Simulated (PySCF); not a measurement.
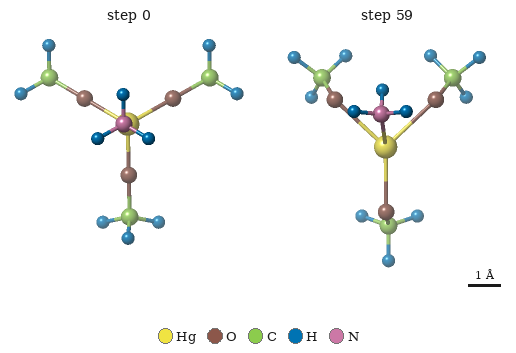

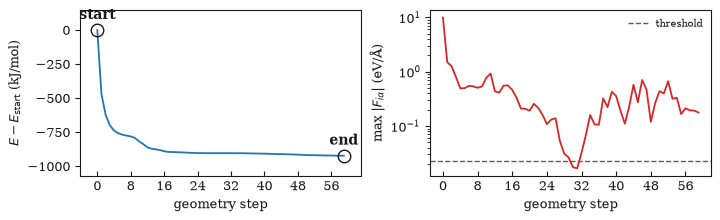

First and last geometry of a relaxation of C₃H₁₂HgNO₃ (charge −1), with the history of the run. A ball-and-stick model, seen face on.

Theory: RKS PBE0, Hg def2-SVP with ECP60, O def2-SVP, C def2-SVP, H def2-SVP, N def2-SVP; non-relativistic Hamiltonian with scalar-relativistic core potentials; density fitting (PySCF).

The input:
```
mol = gto.M(atom='''
Hg    -0.07152     0.07152    -0.07152
O      0.92748     1.07052     0.92748
C      1.74158     1.88462     1.74158
H      2.37088     2.51392     1.11228
H      1.11228     2.51392     2.37088
H      2.37088     1.25532     2.37088
O     -1.07052    -0.92748     0.92748
C     -1.88462    -1.74158     1.74158
H     -2.51392    -2.37088     1.11228
H     -1.25532    -2.37088     2.37088
H     -2.51392    -1.11228     2.37088
O      0.92748    -0.92748    -1.07052
C      1.74158    -1.74158    -1.88462
H      1.53178    -1.53178    -2.93352
H      2.79048    -1.53178    -1.67482
H      1.53178    -2.79048    -1.67482
N     -1.29552     1.29552    -1.29552
H     -1.90872     1.90872    -0.75842
H     -0.75842     1.90872    -1.90872
H     -1.90872     0.75842    -1.90872''',
    basis={'Hg': 'def2-SVP', 'O': 'def2-SVP', 'C': 'def2-SVP', 'H': 'def2-SVP', 'N': 'def2-SVP'},
    ecp={'Hg': 'def2-SVP'},
    charge=-1, spin=0)
mf = dft.RKS(mol, xc='PBE0')
mf.grids.atom_grid = (50, 194)  # f atoms: at least (60, 302), unpruned
mf = mf.density_fit()  # Hg def2-universal-JKFIT, O def2-universal-JKFIT, C def2-universal-JKFIT, H def2-universal-JKFIT, N def2-universal-JKFIT
mf.conv_tol = 1e-08; mf.max_cycle = 55
mf.kernel(dm0)
# quasi-Newton relaxation in Cartesian coordinates to a largest gradient under 0.00045 Eh/bohr, steps kept in the point group
```

Command:
```bash
OMP_NUM_THREADS=4 python run.py
```

Q: Did the run converge, and what did it change?

A: The relaxation stopped without meeting its thresholds, so the last structure isn't shown to be converged. H14 moves most after the best rigid fit: 1.53 Å. By element the largest moves are H 1.53 Å, O 1.23 Å, Hg 0.73 Å, C 0.55 Å, N 0.47 Å. Some distances before and after: Hg1–N17 2.120 → 2.634 Å, Hg1–O2 1.730 → 2.216 Å, Hg1–O12 1.730 → 2.093 Å, O2–C3 1.410 → 1.357 Å. Among the angles between lasting bonds that change: Hg1–O12–C13 180.0° → 116.0°, Hg1–O7–C8 180.0° → 123.4°, O2–Hg1–O12 109.5° → 133.2°. The energy falls by 922.2 kJ/mol in 59 geometry steps. The largest force component goes from 9.9 to 0.18 eV/Å. The forces were under the threshold at step 30, but the run went on from there. Cost: 11 min on 4 threads of Arm Neoverse V2, with other jobs on the host, peak memory 2.6 GiB.

Limits of the set-up: the basis has no diffuse functions, which an anion needs.
